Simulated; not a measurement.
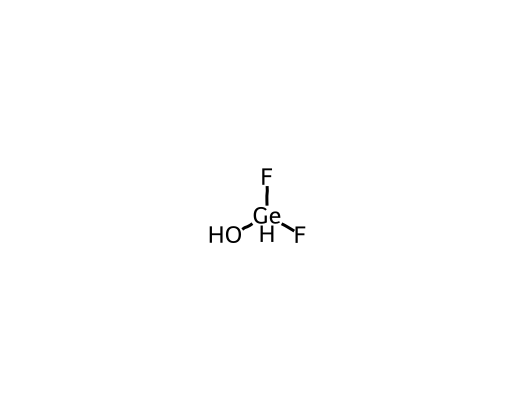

> Write the SMILES.

[OH][GeH]([F])[F]

> What is the molecular formula?

F2GeH2O.

> An optimisation with PBE0-D4/def2-TZVP gave a structure of which point group?

Cs.

The parts below concern this one geometry. Atoms keep their numbers from picture to picture. The computed structure is the end point of a PBE0-D4/def2-TZVP optimisation.

**Vibrations**

Harmonic vibrations computed with RKS PBE0-D4/def2-TZVP at a stationary point of the same level.

> List the wavenumbers.

12 modes: 156, 238, 269, 272, 700, 707, 726, 738, 772, 929, 2272, 3885 cm⁻¹.

**Levels of theory compared**

Program: an electronic-structure code.

Compare HOMO–LUMO gap (eV) at these levels: B97M-V/def2-TZVPP; BHLYP-D4/def2-TZVPP; CAM-B3LYP-D4/def2-TZVPP; HSE06-D4/def2-TZVPP; PBE0-D4/def2-QZVPP; r2SCAN-D4/def2-TZVPP; r2SCAN0-D4/def2-TZVPP; r2SCANh-D4/def2-TZVPP; ωB97M-V/def2-SVP; ωB97M-V/def2-TZVPP; ωB97X-V/def2-TZVPP.

| level | HOMO–LUMO gap (eV) |
| --- | --- |
| B97M-V/def2-TZVPP | 7.81 |
| BHLYP-D4/def2-TZVPP | 12.57 |
| CAM-B3LYP-D4/def2-TZVPP | 12.37 |
| HSE06-D4/def2-TZVPP | 9.12 |
| PBE0-D4/def2-QZVPP | 9.78 |
| r2SCAN-D4/def2-TZVPP | 7.92 |
| r2SCAN0-D4/def2-TZVPP | 10.54 |
| r2SCANh-D4/def2-TZVPP | 8.97 |
| ωB97M-V/def2-SVP | 14.47 |
| ωB97M-V/def2-TZVPP | 14.25 |
| ωB97X-V/def2-TZVPP | 14.64 |

**Dipole moment**

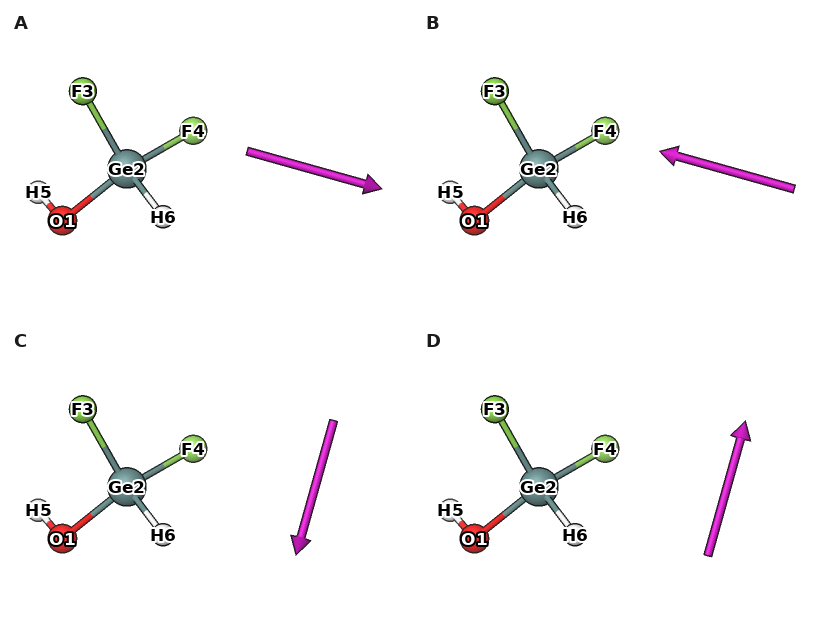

The same molecule four times, each with an arrow. Method: RKS ωB97M-V/def2-TZVPP.

> Which arrow points along the dipole moment, from the negative to the positive end?

C. The dipole moment is 1.21 D; it points from the side of F3, F4 to the side of O1 (the outermost atoms at the two ends).

Run times: 12 of the runs behind this (inputs of 6 atoms) needed 1.6 to 73 s of wall time each (median 3.9 s), on 2 threads of AMD EPYC 7R13, plus one NVIDIA H100 GPU for one of the runs. Of these: PBE0-D4/def2-QZVPP single point, 1.6 s on one NVIDIA H100 GPU, with 2 threads; wB97M-V/def2-SVP single point, 3.8 s on 2 threads; wB97X-V/def2-TZVPP single point, 5.5 s on 2 threads; PBE0-D4/def2-TZVP vibrational analysis, 73 s on 2 threads. This isn't a like-for-like benchmark. The hosts and some GPUs were shared, and the program was a development build.
